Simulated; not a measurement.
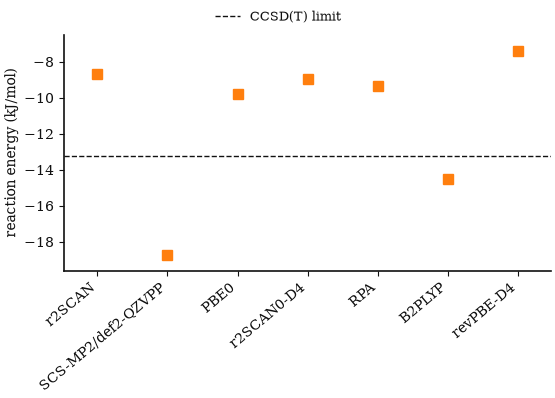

Electronic reaction energy of CH₆FPSi (C[SiH](F)P) + H₂Te ([TeH2]) → PH₃Te (P[TeH]) + CH₅FSi (C[SiH2]F) (SMILES in brackets) at several levels (functionals in def2-TZVPP unless a basis is named), isolated molecules at PBE0-D4 triple-zeta geometries, minima by their frequencies, no zero-point or thermal terms. The line is frozen-core CCSD(T) at the basis limit (MP2 extrapolated from triple and quadruple zeta, plus CCSD(T) less MP2 in a smaller set). RPA and B2PLYP hold a correlation term that converges slowly with the basis, so part of the distance to the limit is basis error. No dispersion term is added to r2SCAN, PBE0 and B2PLYP. The distance of SCS-MP2/def2-QZVPP to the limit includes basis error. Core potentials past Kr. The limit lies 5.8 kJ/mol from CCSD(T)/def2-TZVPP, so the line itself is uncertain by a part of that.

### What range do the values span, the line included?

From −18.7 kJ/mol (SCS-MP2/def2-QZVPP) to −7.4 kJ/mol (revPBE-D4).

### Which level comes closest to the line (CCSD(T) limit), and which misses most?

Closest B2PLYP (−14.5 kJ/mol), against −13.3 kJ/mol; farthest revPBE-D4 (−7.4 kJ/mol).

Note: outer-core shells are correlated without core-valence functions, which makes the correlated values less sure; spin-orbit coupling is left out, and with Te it can shift these values.
